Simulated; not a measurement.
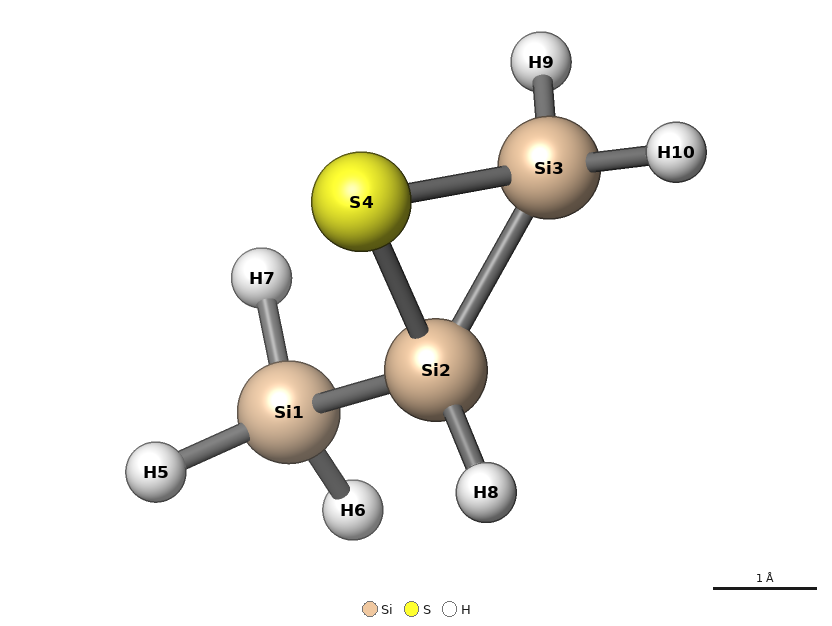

Orthographic view with a scale bar. The geometry was computed by an optimisation with PBE-D4/def2-SVP. No frequency run is at hand to confirm it as a minimum.

Reconstruct the coordinates (Å) as seen: x to the right, y up, z towards the viewer, origin at the mean of the atomic positions.

```xyz
10
H6SSi3
Si  -1.20  -0.98  -1.18
Si   0.25  -0.57   0.61
Si   1.35   1.41   0.77
S   -0.48   1.08   1.88
H   -2.50  -1.57  -0.70
H   -0.57  -1.94  -2.17
H   -1.46   0.33  -1.87
H    0.74  -1.77   1.38
H    1.27   2.44  -0.32
H    2.60   1.56   1.59
```

Timing: the run behind this (10 atoms in its input) needed 17 s of wall time on 2 threads of Arm Neoverse V1. The host was shared, so the time is rough. The program was a development build.
